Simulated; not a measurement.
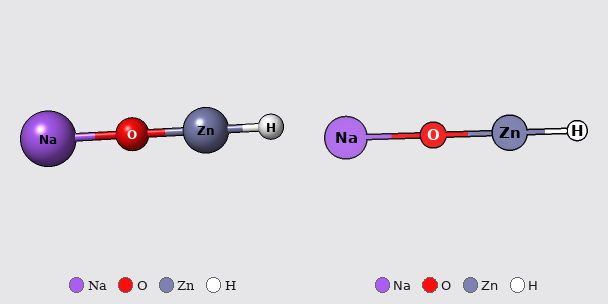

Both panels show the same species.

The computed structure is the end point of a PBE0-D4/def2-TZVP optimisation. No frequency run is at hand to confirm it as a minimum.

Describe the molecule.

The molecule is HNaOZn. This geometry has C∞v symmetry. All atoms lie on one line. Coordination: 1 O linear; 1 Zn linear.

The PBE0-D4/def2-TZVP run behind this (4 atoms in its input) needed 23 s of wall time on 2 threads of Arm Neoverse V2. The host was shared with other jobs. The program was a development build.
